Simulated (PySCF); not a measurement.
```xyz
16
charge 0, multiplicity 1
C     2.4223   -0.0366   -0.9031
C     1.1020    0.2810   -0.9409
C     0.5332   -0.2461    0.2537
C    -0.8653   -0.1752    0.6959
C    -1.9788   -0.2713   -0.3132
C    -1.7019    1.0309    0.3631
C     1.5721   -0.8406    0.9103
O     2.7177   -0.7170    0.2153
H     3.2248    0.1589   -1.5866
H     0.5970    0.8196   -1.7165
H    -1.0336   -0.6397    1.6600
H    -2.8677   -0.8179   -0.0381
H    -1.7059   -0.3771   -1.3517
H    -1.2409    1.8188   -0.2120
H    -2.3993    1.3841    1.1071
H     1.6166   -1.3628    1.8453
```

Geometry: an end point of a reaction path computed with GFN2-xTB.

What structure does this define?

It has 16 atoms: 7 carbon, 8 hydrogen and 1 oxygen (C₇H₈O). Its SMILES string is `c1cc(C2CC2)co1`. Independent rings (smallest set): 1 of 3 members, 1 of 5 members, 1 of them aromatic. Coordination, clear cases only: 4 C trigonal planar; 1 O bent.

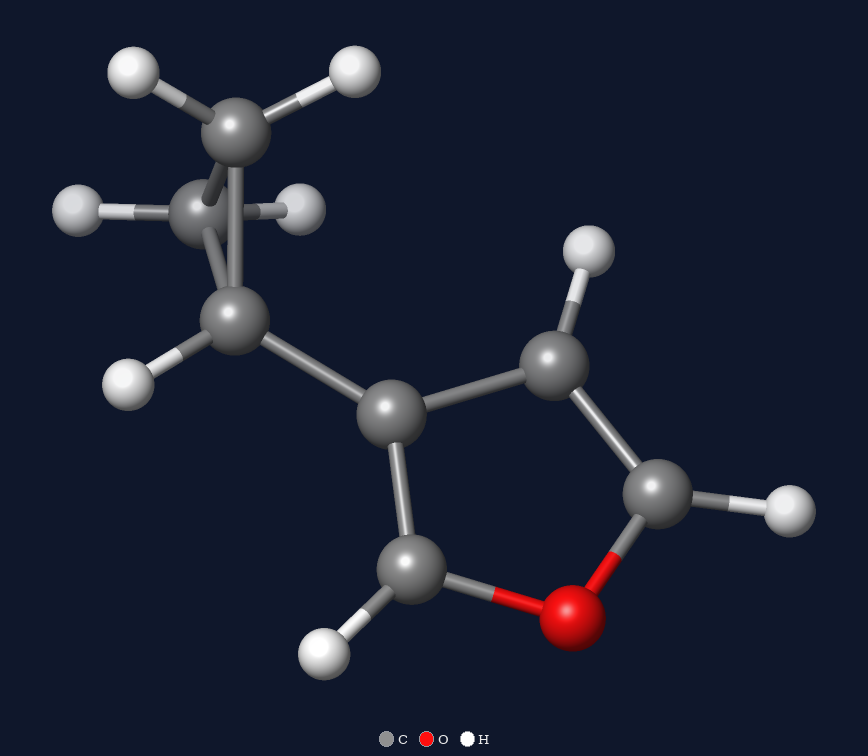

Time and hardware: the PBE0/pcSseg-1 NMR shielding run behind this (16 atoms in its input) took 16 s of wall time on one thread of AMD EPYC 9R14, with a peak memory of 0.85 GiB. The host was shared with other jobs.
